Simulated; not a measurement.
# Phonon sideband, S = 34.9

A model of a colour centre with displaced harmonic modes; the modes are chosen for illustration and stand for no material. The left panel shows two vibrations and how strongly an electronic transition excites each, the right one the spectrum that follows at 0 K. The transition without any vibration lies at 2.504 eV (dashed).

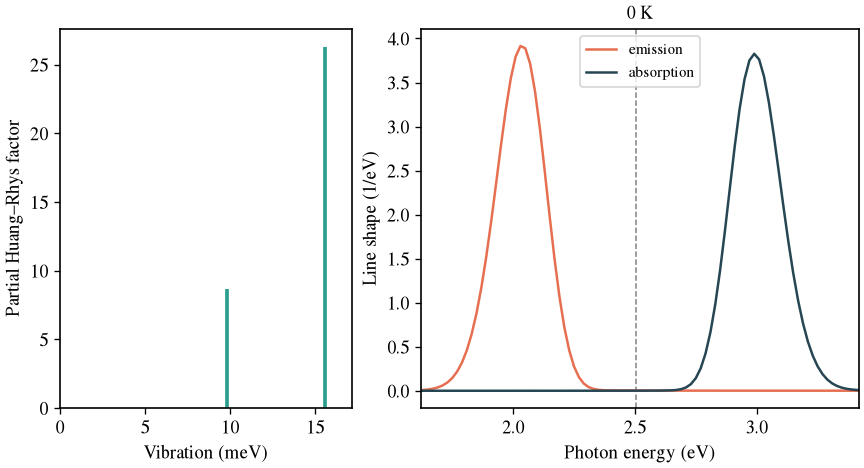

The Huang–Rhys factors add up to 34.94, the mean number of quanta that the transition leaves behind at low temperature. The mode at 15.6 meV carries the largest part of the relaxation energy, which is 0.49 eV in all. At absolute zero the zero-phonon line has a share exp(−34.94) = 6.7 × 10⁻¹⁶ of the line shape, before the factor of the photon energy that emission and absorption add, so the spectrum is all sideband. Emission peaks at 2.030 eV and absorption at 2.990 eV, on either side of the zero-phonon line.

Values given without a source come from calculations.

The run (sum-sidebands (post-processing)) took 0.15 s on 1 thread of Arm Neoverse N1, shared host.
